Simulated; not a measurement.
# Stack of 1T-CaBr2 under antimonene, upper layer turned by 180° in a perpendicular field

Wanted: the out-of-plane response of the stack of 1T-CaBr2 under antimonene, upper layer turned by 180°. A positive field points along +c.

Method: plane-wave DFT, PBE-D3(BJ), built-in PAW.

## (1) The structure

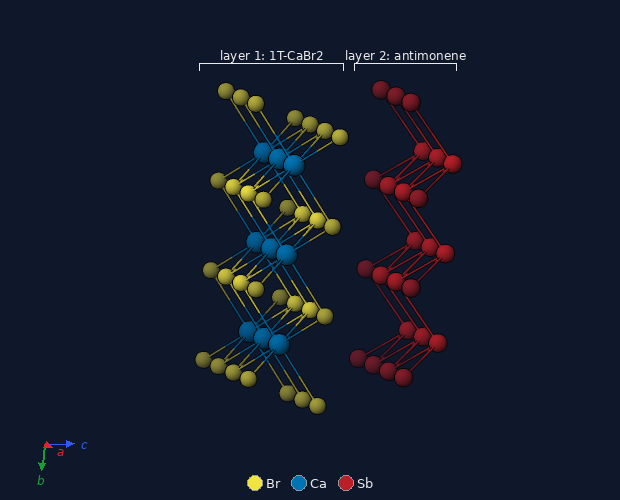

Start, viewed from the side, with the c axis across the page; bromine yellow, calcium blue, antimony red. 2×2×1 cells are drawn. Some periodic images of atoms are drawn too.

The cell holds 5 atoms: 2 Br, 1 Ca and 2 Sb. Its edges and angles: a = 4.195 Å, b = 4.195 Å, c = 46.574 Å, α = 90.0°, β = 90.0°, γ = 120.0°. Regions: layer 1: 1T-CaBr2, 3 atoms (2 Br and 1 Ca); layer 2: antimonene, 2 atoms (2 Sb). Vacuum lies along c.

Structure file:

```cif
data_structure
_symmetry_space_group_name_H-M 'P 1'
_symmetry_Int_Tables_number 1
_cell_length_a 4.1950
_cell_length_b 4.1950
_cell_length_c 46.5739
_cell_angle_alpha 90.000
_cell_angle_beta 90.000
_cell_angle_gamma 120.000
_cell_volume 709.80
loop_
_atom_site_label
_atom_site_type_symbol
_atom_site_fract_x
_atom_site_fract_y
_atom_site_fract_z
_atom_site_occupancy
Br1 Br 0.66667 0.33333 0.41654 1
Ca2 Ca 0.00000 0.00000 0.44901 1
Br3 Br 0.33333 0.66667 0.48147 1
Sb4 Sb 0.66667 0.33333 0.54803 1
Sb5 Sb 0.00000 0.00000 0.58346 1
```

## (2) Relaxing the slab

The starting cell is a guess, so the in-plane lattice and the atoms are relaxed first, with the slab cut off from its images along the normal.

The input, input.yaml:

```yaml
crystal:
  lattice:
    - [4.195, 0.0, 0.0]
    - [-2.0975, 3.6329765689, 0.0]
    - [0.0, 0.0, 46.5739250445]
  atoms:
    - { symbol: Br, position: [0.6666666667, 0.3333333333, 0.4165420883] }
    - { symbol: Ca, position: [0.0, 0.0, 0.449005801] }
    - { symbol: Br, position: [0.3333333333, 0.6666666667, 0.4814695137] }
    - { symbol: Sb, position: [0.6666666667, 0.3333333333, 0.5480303629] }
    - { symbol: Sb, position: [0.0, 0.0, 0.5834579117] }
  periodic: [true, true, false]
kpoints:
  mp_grid: { grid: [12, 12, 1] }
hamiltonian:
  xc: pbe
  dispersion: d3bj
scf:
  occupations: { method: fermi_dirac, width: 0.05 }
  convergence: { dr2_threshold: 1.0e-09 }
relax:
  f_tol: 0.004
  max_steps: 90
  cell: {}
output:
  write_potential: true
  write_density: true
  volumetric_format: npy
```

On the command line:

```bash
dft run input.yaml --threads 2 --pin off --max-ram 4096MiB --backend cpu --events-out ev --progress --plain --runs-dir out
```

Numbers of over 12 decimals in the logs are rounded to 6 here.

Log:

```text
Warning: relax.cell: scf.convergence.dr2_threshold = 1e-9 eV is looser than the 1.58271717613e-10 eV advised for a relaxation that steers and ends on the stress (1e-10 eV for each atom of the cell: 5, times the square of relax.cell.stress_2d_tol = 0.05 N/m over 17.8 Å (the atoms' height at the walk's start and 5 Å past either face), 2.813e-2 GPa, over a crystal's default 0.05). What an SCF threshold leaves in a stress goes as its square root, and in the free energy as the threshold itself, and one threshold admits the most on a small cell: [figures from the program's tests cut] Set scf.convergence.dr2_threshold to 1.58271717613e-10 eV or tighter. [rest of the remark cut]
Engine: dft, x86_64-unknown-linux-gnu
Pseudopotentials: kind: paw
Pseudopotential: Br, paw, valence charge 7, recommended cutoff 420 eV (normal), Br.paw
Pseudopotential: Ca, paw, valence charge 10, recommended cutoff 420 eV (normal), Ca.paw
Pseudopotential: Sb, paw, valence charge 15, recommended cutoff 420 eV (normal), Sb.paw
Functional definition: PBE
  parameter kappa = 0.804
  parameter beta = 0.066725
  exchange = pbe_x(kappa = kappa, mu = beta*pi^2/3)
  correlation = pbe_c(beta = beta)
Crystal: 5 atoms, lattice volume = 709.802 Å³
Basis set: ecut = 420 eV, 13697 PW (Γ), exchange–correlation on 60×60×640 points (8 copies of the dense FFT grid, shifted against one another)
Bands: 33, of which v1, the nominal top of the filled ones, is band 27 counted from 1 (26 counted from 0)
Symmetry: 6 space group operations
Space group: P3m1 (ITA 156), of the structure as read, at distance tolerance 8.9e-5 Å
k-points: 19 of 144 (time reversal used)
Non-local potential: Br, projectors of the file, l = 0: 2, l = 1: 2, l = 2: 2
Non-local potential: Ca, projectors of the file, l = 0: 3, l = 1: 2, l = 2: 2
Non-local potential: Sb, projectors of the file, l = 0: 2, l = 1: 2, l = 2: 2, l = 3: 2
PAW form: soft (Blöchl's): semilocal exchange-correlation on the pseudo side does not see the compensation charge
PAW one-centre angular grid: Br, 110 points (default); XC on 64 Gauss nodes
PAW one-centre angular grid: Ca, 110 points (default); XC on 64 Gauss nodes
PAW one-centre angular grid: Sb, 590 points (default); XC on 64 Gauss nodes
Initial density: superposition of atomic densities (neutral atoms: chi_scale 0, normalization atom), corrected by the library's trained network
Initial wavefunctions: pseudopotential atomic-orbital guess
Functional: x = pbe(κ = 0.804, μ = 0.219515), c = pbe(β = 0.066725)
SCF iter   1: F=—  HF=-20359.377720 eV  |F-HF|=—  |Δ(HF+E_count)|=         —  Δρ=5.83e-4  dr2=7.41e-2  ethr=1.77e-3  ⟨swp⟩=23.8  Hψ=5744  notcnv=0  defer=2
preconditioner: auto → Resta (q_TF=auto, 1.776 Å⁻¹)  ε∞=1.9  [insulator: Δε(μ)=1.485 eV  Ē_g=7.026 eV  σ=0.050 eV  W_gap=1.00  n_scr=56 (ndim 8)  ℏωp=6.5 eV  f_vac=0.748  D(μ)=0.00/eV (n_scr^D=0)  ε∞_Penn≈1.9  vacuum switching on, ρ_ref=3.6e-3 e/Å³]
SCF iter   2: F=—  HF=-20359.377199 eV  |F-HF|=—  |Δ(HF+E_count)|=   5.22e-4  Δρ=1.22e-3  dr2=1.06e-1  ethr=1.37e-4  ⟨swp⟩=4.6  Hψ=1467  notcnv=0  defer=22
SCF iter   3: F=—  HF=-20359.367935 eV  |F-HF|=—  |Δ(HF+E_count)|=   9.26e-3  Δρ=4.25e-4  dr2=1.54e-2  ethr=1.37e-4  ⟨swp⟩=3.2  Hψ=804  notcnv=0  defer=22
SCF iter   4: F=—  HF=-20359.366488 eV  |F-HF|=—  |Δ(HF+E_count)|=   1.45e-3  Δρ=1.63e-4  dr2=7.29e-4  ethr=2.86e-5  ⟨swp⟩=2.2  Hψ=928  notcnv=0  defer=21
SCF iter   5: F=—  HF=-20359.366559 eV  |F-HF|=—  |Δ(HF+E_count)|=   7.11e-5  Δρ=6.95e-5  dr2=3.75e-5  ethr=1.35e-6  ⟨swp⟩=3.1  Hψ=959  notcnv=0  defer=21
SCF iter   6: F=—  HF=-20359.366597 eV  |F-HF|=—  |Δ(HF+E_count)|=   3.82e-5  Δρ=2.01e-5  dr2=3.47e-6  ethr=6.95e-8  ⟨swp⟩=2.9  Hψ=1181  notcnv=0  defer=21
SCF iter   7: F=—  HF=-20359.366405 eV  |F-HF|=—  |Δ(HF+E_count)|=   1.92e-4  Δρ=4.66e-6  dr2=3.08e-7  ethr=6.43e-9  ⟨swp⟩=3.7  Hψ=1342  notcnv=0  defer=21
SCF iter   8: F=—  HF=-20359.366405 eV  |F-HF|=—  |Δ(HF+E_count)|=   7.08e-8  Δρ=1.53e-6  dr2=1.66e-8  ethr=5.71e-10  ⟨swp⟩=3.2  Hψ=1270  notcnv=0  defer=21
SCF iter   9: F=—  HF=-20359.366405 eV  |F-HF|=—  |Δ(HF+E_count)|=   4.35e-8  Δρ=5.04e-7  dr2=2.31e-9  ethr=3.07e-11  ⟨swp⟩=2.9  Hψ=1227  notcnv=0  defer=21
SCF iter  10: F=-20359.366405 eV  HF=-20359.366405 eV  |F-HF|=1.53e-10  |Δ(HF+E_count)|=   2.13e-9  Δρ=1.15e-7  dr2=1.70e-10  ethr=1.85e-12  ⟨swp⟩=11.5  Hψ=4633  notcnv=0
SCF 1 converged in 10 iterations: F = -20359.366405 eV  dr2 = 1.70e-10
  greatest PAW one-centre occupation: 0.996 electrons in one spin orbital (limit 2), on the Sb atom at site 3 (counted from 0), in its partial waves of l = 2
relax step   1: F+E_penalty+E_count = -20359.36640495 eV  Δ(F+E_penalty+E_count) = +0.000e0 eV  max|allowed force component| = 4.423e-1 eV/Å  Δτ_max = 0.0000 Å  P = -0.413 N/m  Ω = 709.802 Å³  fix = [c, alpha, beta]  reactions: c -0.000 N/m  (10 SCF iters, accepted)
Crystal: 5 atoms, lattice volume = 700.865 Å³
Basis set: ecut = 420 eV, 13493 PW (Γ), exchange–correlation on 60×60×640 points (8 copies of the dense FFT grid, shifted against one another)
Initial density: handed on by an earlier stage of this run
Initial wavefunctions: those handed on with the density
iter 1 solved again at ethr=1.45e-4 eV; its pass at ethr=3.10e-3 eV (dr2=7.84e-2 eV) is discarded
SCF iter   1: F=—  HF=-20359.378759 eV  |F-HF|=—  |Δ(HF+E_count)|=         —  Δρ=2.37e-3  dr2=7.09e-2  ethr=1.45e-4  ⟨swp⟩=2.7  Hψ=4815  notcnv=0
preconditioner: auto → Resta (q_TF=auto, 1.780 Å⁻¹)  ε∞=1.8  [insulator: Δε(μ)=1.398 eV  Ē_g=7.153 eV  σ=0.050 eV  W_gap=1.00  n_scr=56 (ndim 8)  ℏωp=6.6 eV  f_vac=0.742  D(μ)=0.00/eV (n_scr^D=0)  ε∞_Penn≈1.8  vacuum switching on, ρ_ref=3.7e-3 e/Å³]
SCF iter   2: F=—  HF=-20359.363380 eV  |F-HF|=—  |Δ(HF+E_count)|=   1.54e-2  Δρ=1.14e-3  dr2=8.25e-3  ethr=1.31e-4  ⟨swp⟩=4.2  Hψ=1057  notcnv=0  defer=1
SCF iter   3: F=—  HF=-20359.362897 eV  |F-HF|=—  |Δ(HF+E_count)|=   4.83e-4  Δρ=6.19e-4  dr2=7.47e-3  ethr=1.53e-5  ⟨swp⟩=3.3  Hψ=1216  notcnv=0  defer=3
SCF iter   4: F=—  HF=-20359.362885 eV  |F-HF|=—  |Δ(HF+E_count)|=   1.14e-5  Δρ=2.95e-4  dr2=5.51e-3  ethr=1.38e-5  ⟨swp⟩=3.2  Hψ=949  notcnv=0  defer=3
SCF iter   5: F=—  HF=-20359.362365 eV  |F-HF|=—  |Δ(HF+E_count)|=   5.20e-4  Δρ=1.05e-4  dr2=4.96e-4  ethr=1.02e-5  ⟨swp⟩=1.9  Hψ=829  notcnv=0  defer=5
SCF iter   6: F=—  HF=-20359.362335 eV  |F-HF|=—  |Δ(HF+E_count)|=   3.00e-5  Δρ=2.60e-5  dr2=1.56e-5  ethr=9.19e-7  ⟨swp⟩=3.1  Hψ=979  notcnv=0  defer=5
SCF iter   7: F=—  HF=-20359.362339 eV  |F-HF|=—  |Δ(HF+E_count)|=   3.92e-6  Δρ=8.51e-6  dr2=5.89e-7  ethr=2.90e-8  ⟨swp⟩=3.2  Hψ=1080  notcnv=0  defer=5
[...]
SCF iter   5: F=—  HF=-20359.406332 eV  |F-HF|=—  |Δ(HF+E_count)|=   2.38e-4  Δρ=9.26e-5  dr2=3.65e-4  ethr=4.14e-6  ⟨swp⟩=2.1  Hψ=703  notcnv=0
SCF iter   6: F=—  HF=-20359.406302 eV  |F-HF|=—  |Δ(HF+E_count)|=   3.02e-5  Δρ=2.53e-5  dr2=2.04e-5  ethr=6.75e-7  ⟨swp⟩=2.5  Hψ=884  notcnv=0
SCF iter   7: F=—  HF=-20359.406315 eV  |F-HF|=—  |Δ(HF+E_count)|=   1.27e-5  Δρ=4.78e-6  dr2=7.34e-7  ethr=3.77e-8  ⟨swp⟩=2.5  Hψ=905  notcnv=0  defer=1
SCF iter   8: F=—  HF=-20359.406125 eV  |F-HF|=—  |Δ(HF+E_count)|=   1.90e-4  Δρ=1.38e-6  dr2=1.62e-8  ethr=1.36e-9  ⟨swp⟩=3.3  Hψ=1264  notcnv=0  defer=1
SCF iter   9: F=—  HF=-20359.406125 eV  |F-HF|=—  |Δ(HF+E_count)|=   1.99e-8  Δρ=3.28e-7  dr2=1.23e-9  ethr=3.01e-11  ⟨swp⟩=3.1  Hψ=1267  notcnv=0  defer=1
SCF iter  10: F=-20359.406125 eV  HF=-20359.406125 eV  |F-HF|=1.13e-10  |Δ(HF+E_count)|=  8.48e-10  Δρ=9.33e-8  dr2=7.96e-11  ethr=1.85e-12  ⟨swp⟩=11.0  Hψ=4393  notcnv=0
SCF 3 converged in 10 iterations: F = -20359.406125 eV  dr2 = 7.96e-11
relax step   3: F+E_penalty+E_count = -20359.40612475 eV  Δ(F+E_penalty+E_count) = -3.972e-2 eV  max|allowed force component| = 1.004e-1 eV/Å  Δτ_max = 0.0956 Å  P = -0.412 N/m  Ω = 700.630 Å³  energy of the carried Pulay correction = +2.249e-4 eV  fix = [c, alpha, beta]  reactions: c -0.000 N/m  (10 SCF iters, accepted)
[...]
relax step   4: F+E_penalty+E_count = -20359.41107485 eV  Δ(F+E_penalty+E_count) = -4.950e-3 eV  max|allowed force component| = 3.877e-2 eV/Å  Δτ_max = 0.0955 Å  P = -0.310 N/m  Ω = 696.538 Å³  energy of the carried Pulay correction = +3.262e-4 eV  fix = [c, alpha, beta]  reactions: c -0.000 N/m  (9 SCF iters, accepted)
[...]
relax step   5: F+E_penalty+E_count = -20359.41251838 eV  Δ(F+E_penalty+E_count) = -1.444e-3 eV  max|allowed force component| = 3.306e-2 eV/Å  Δτ_max = 0.0204 Å  P = -0.105 N/m  Ω = 690.533 Å³  energy of the carried Pulay correction = +4.759e-4 eV  fix = [c, alpha, beta]  reactions: c -0.000 N/m  (8 SCF iters, accepted)
[...]
relax step   6: F+E_penalty+E_count = -20359.41276249 eV  Δ(F+E_penalty+E_count) = -2.441e-4 eV  max|allowed force component| = 1.180e-3 eV/Å  Δτ_max = 0.0077 Å  P = +0.000 N/m  Ω = 689.860 Å³  energy of the carried Pulay correction = +4.927e-4 eV  fix = [c, alpha, beta]  reactions: c +0.000 N/m  (8 SCF iters, accepted)
Initial wavefunctions: pseudopotential atomic-orbital guess (no wavefunctions were taken with the density)
iter 1 solved again at ethr=5.59e-7 eV; its pass at ethr=3.10e-3 eV (dr2=3.02e-4 eV) is discarded
SCF iter   1: F=—  HF=-20359.412159 eV  |F-HF|=—  |Δ(HF+E_count)|=         —  Δρ=1.15e-5  dr2=1.17e-7  ethr=5.59e-7  ⟨swp⟩=5.6  Hψ=8067  notcnv=0
eigensolver tolerance schedule: the retry pair's looser diagonalisation over-reported the residual by 2572.70 of it (diagonalisation noise at 0.86 of the residual, at the tolerance the schedule requests for it); recorded, not acted on — ethr = c·dr2/N_el stays at c = 1.0e-1
preconditioner: auto → Resta (q_TF=auto, 1.784 Å⁻¹)  ε∞=1.9  [insulator: Δε(μ)=1.417 eV  Ē_g=7.074 eV  σ=0.050 eV  W_gap=1.00  n_scr=56 (ndim 8)  ℏωp=6.6 eV  f_vac=0.741  D(μ)=0.00/eV (n_scr^D=0)  ε∞_Penn≈1.9  vacuum switching on, ρ_ref=3.6e-3 e/Å³]
SCF iter   2: F=—  HF=-20359.412233 eV  |F-HF|=—  |Δ(HF+E_count)|=   7.46e-5  Δρ=5.64e-6  dr2=2.75e-8  ethr=2.17e-10  ⟨swp⟩=4.5  Hψ=1958  notcnv=0
SCF iter   3: F=—  HF=-20359.412234 eV  |F-HF|=—  |Δ(HF+E_count)|=   9.72e-8  Δρ=7.86e-7  dr2=4.15e-9  ethr=5.10e-11  ⟨swp⟩=2.7  Hψ=1194  notcnv=0
SCF iter   4: F=-20359.412234 eV  HF=-20359.412234 eV  |F-HF|=5.38e-10  |Δ(HF+E_count)|=  6.00e-10  Δρ=2.60e-7  dr2=9.24e-10  ethr=1.85e-12  ⟨swp⟩=18.3  Hψ=5517  notcnv=0
SCF 7 converged in 4 iterations: F = -20359.412234 eV  dr2 = 9.24e-10
relax step   7: F+E_penalty+E_count = -20359.41223350 eV  Δ(F+E_penalty+E_count) = +5.290e-4 eV  max|allowed force component| = 1.189e-3 eV/Å  Δτ_max = 0.0000 Å  P = +0.002 N/m  Ω = 689.860 Å³  fix = [c, alpha, beta]  reactions: c +0.000 N/m  stress off target by 2.12e-3 N/m on what of the cell is left free  SCF on the basis re-selected at this cell (its energy is not comparable with the rows above)  (4 SCF iters)
basis re-selected at this cell: Δ(F+E_penalty+E_count) = +5.290e-4 eV, ΔP = +0.002 N/m vs the last step (what re-selecting the basis moved, of the pressure what is left beyond the Pulay correction that the steps carried, after the strain that the cell walked since its last selection, with what the two solves' SCF thresholds leave and, on support functions, any second-order correction that the steps lacked; it is no m [...]
WARN: The output density's exchange-correlation potential varies sharply where the density is thin. Do not read a vacuum level from v_tot or v_xc, or from such a field of the output density. On a cell that repeats whose density bears no net charge and no dipole along the vacuum's axis use v_es (v_loc + v_h of the components); under efield.dipole_correction with no amplitude use v_es + v_field, which holds any externa [...]
SCF converged after 4 iterations
Free energy (F): -20359.412234 eV
Harris-Foulkes:  -20359.412234 eV  (|F-HF|=5.38e-10)
Internal energy: -20359.412233 eV  (E = F + TS)
E sigma→0 (E₀):  -20359.412233 eV
Entropy (-TS):   -0.000000 eV (-0.000 meV/atom)
Fermi energy:    -4.141808 eV
--- Per-component energies (eV) ---
  E_band       = -1196.882916
  E_kinetic    = 959.001698
  E_local      = -150884.725043  (includes V_loc(G=0)·N_el)
  E_nonlocal   = 928.534942
  E_hartree    = 74723.834778
  E_xc         = -943.534099
  E_vxc        = -571.111776  (∫ρ·V_xc dr)
  E_paw        = -14502.101046  (= ΣΔE_a)
  E_vpaw       = -1076.250530  (= ΣTr[D̂ρ^β])
  E_aug_tail   = -0.000009  (compensation charges beyond the density's cutoff)
  E_ewald      = 69360.817999
  E_disp       = -1.241452  (pairwise vdW)
  E_smearing   = -0.000000  (= −TS)
  E_closure    = 0.000000  (closes the sum)
  Σ components = -20359.412234   (vs F -20359.412234, Δ=0.00e0)
--- Forces (eV/Å), atoms counted from 1 ---
  atom   1  Br     0.00000000    -0.00000000    -0.00118910
  atom   2  Ca     0.00000000    -0.00000000     0.00043042
  atom   3  Br     0.00000000     0.00000000     0.00113282
  atom   4  Sb     0.00000000     0.00000000     0.00012271
  atom   5  Sb     0.00000000    -0.00000000    -0.00049857
  max |Σ_I F_I| component: 1.72e-6 eV/Å
--- 2D stress c σ (N/m, compression-positive) ---
        0.002118       0.000000       0.000000
        0.000000       0.002118       0.000000
        0.000000       0.000000       0.000000
  P = ½ c Tr σ = 0.0021 N/m
--- Band table (eV; the first three rows and the last of 19) ---
  k-point 0: bands = [... 23 lower, -7.6725, -5.1545, -4.8187, -4.8187, -3.2235, -2.0637, -2.0186, -2.0186, ... 2 higher]
  k-point 1: bands = [... 23 lower, -7.7138, -5.5134, -5.1242, -4.9838, -2.7400, -2.1290, -2.0283, -1.8592, ... 2 higher]
  k-point 2: bands = [... 23 lower, -7.8222, -6.5178, -5.3518, -5.1071, -2.9801, -2.2280, -1.6308, -1.5950, ... 2 higher]
  k-point 18: bands = [... 23 lower, -8.3304, -8.0854, -6.5264, -6.5198, -3.1578, -1.6380, -1.5136, -1.4703, ... 2 higher]
  the weakly bound empty levels are not read free of the cell's end (no_gap_told)
--- Relaxed structure (6 steps of the walk, 5 accepted, 1 SCFs on fresh bases) ---
  F+E_penalty+E_count = -20359.41223350 eV   max|allowed force component| = 1.189e-3 eV/Å   (the final SCF, on the basis selected at the relaxed cell)
  cell:  # Å, volume = 689.8596 Å³
    - [4.135648, -2.1964485023993042e-18, 0]
    - [-2.067824, 3.581577, 0]
    - [0, 0, 46.5739250445]
  atoms:
    - { symbol: Br, position: [0.666667, 0.333333, 0.412610] }
    - { symbol: Ca, position: [-2.5783232683348993e-17, -1.480297366145334e-17, 0.447303] }
    - { symbol: Br, position: [0.333333, 0.666667, 0.481878] }
    - { symbol: Sb, position: [0.666667, 0.333333, 0.550949] }
    - { symbol: Sb, position: [-2.084117348483419e-17, -1.4802973661453342e-17, 0.585765] }
```

It took 4.7 min on 2 threads of AMD EPYC (Zen 3), shared host; peak memory 0.99 GiB.

Step by step:

```
step  energy less that of the first step (eV)  largest force component (eV/Å)  volume (Å³)
   1                                   0.0000                          0.4423       709.80
   2                                   0.0043                          0.8335       700.87
   3                                  -0.0397                          0.1004       700.63
   4                                  -0.0447                          0.0388       696.54
   5                                  -0.0461                          0.0331       690.53
   6                                  -0.0464                          0.0012       689.86
  7*                                  -0.0458                          0.0012       689.86
```

Relaxation steps marked * repeat the geometry before them on a plane-wave basis chosen anew for their cell, so energy and pressure can jump there. Relaxation step 2 was tried and not accepted.

Forces are held to the 6 operations that the run works with; a distortion that breaks them can't arise in this run.

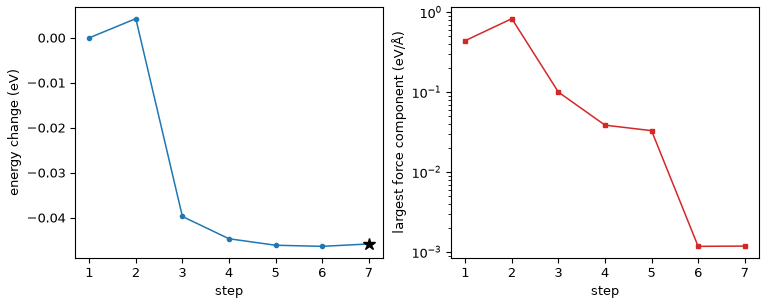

Energy and largest force along the relaxation. Stars mark steps on a basis chosen anew.

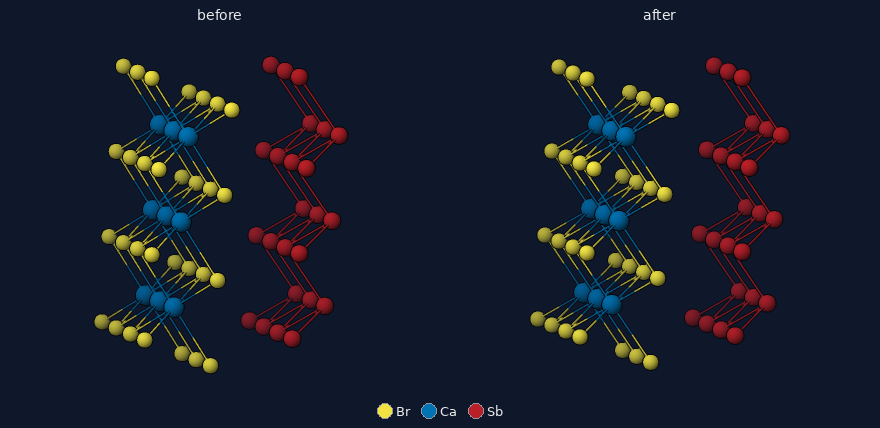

The structure before and after the relaxation, drawn at the same scale.

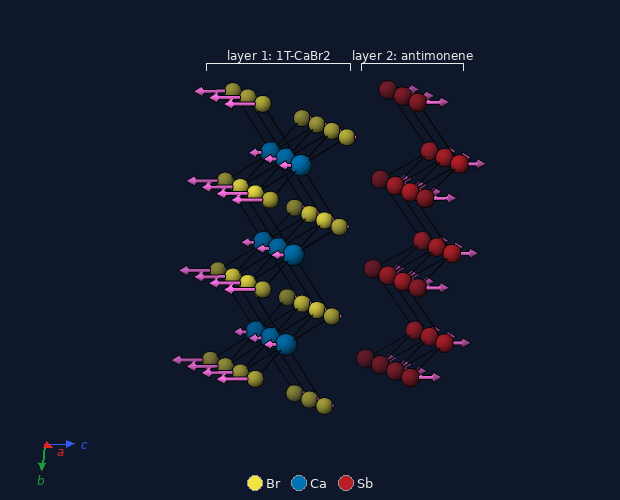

Displacements in the relaxation, exaggerated, measured against the changing cell; the longest in the cell stands for 0.18 Å. 2×2×1 cells are drawn. Some periodic images of atoms are drawn too.

```
cell as run  before  after  change
      a (Å)   4.195  4.136  -1.4 %
      b (Å)   4.195  4.136  -1.4 %
```

The atoms that moved most (Å, along periodic axes as changes of fractional coordinates times the final cell, across vacuum about the mean position):

```
atom     dx     dy      dz  length
 Br1  0.000  0.000  -0.183   0.183
 Sb4  0.000  0.000   0.136   0.136
 Sb5  0.000  0.000   0.107   0.107
 Ca2  0.000  0.000  -0.079   0.079
 Br3  0.000  0.000   0.019   0.019
```

The relaxed structure:

```xyz
5
Lattice="4.1356 0.0000 0.0000 -2.0678 3.5816 0.0000 0.0000 0.0000 46.5739" Properties=species:S:1:pos:R:3
Br    2.0678    1.1939   19.2169
Ca    0.0000    0.0000   20.8327
Br    0.0000    2.3877   22.4430
Sb    2.0678    1.1939   25.6599
Sb    0.0000    0.0000   27.2814
```

The lattice constant a goes from 4.195 to 4.136 Å.

(Part 1 of 2 ends here.)

[Logs are printed without paths, hosts, clocks, repeated set-up lines and the standing remarks that a program may print on its own settings, such as how far it seeks lower states.]

[Hosts, paths, dates, database ids (printed as entryN), source tags and the programs' standing remarks are cut or masked in the printed files.]

[Maps of the electrostatic potential energy from the program leave out the sawtooth potential of an applied field or a dipole correction, so their vacuum need not be flat; planar profiles and work functions include it.]
